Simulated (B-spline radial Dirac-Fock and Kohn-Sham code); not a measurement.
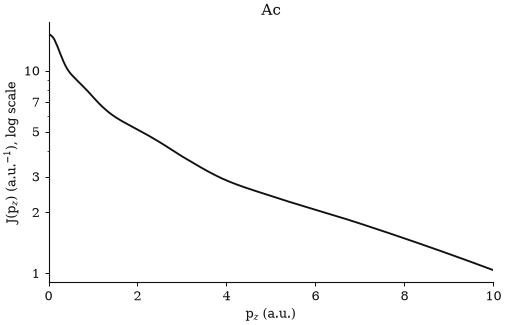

**Figure.** The total Compton profile J(pz). It refers to neutral actinium, configuration [Rn] 7s2 7p1, which is not the ground configuration. Level of theory: the impulse approximation on the Dirac–Fock momentum density (average of configuration); calculated with a B-spline radial code.

J(0) = 15.1 a.u.⁻¹; the profile falls to half at pz ≈ 0.96 a.u. and is 5.13 at 2 a.u. and 2.87 at 4 a.u. Its area over all pz is the number of electrons, 89.
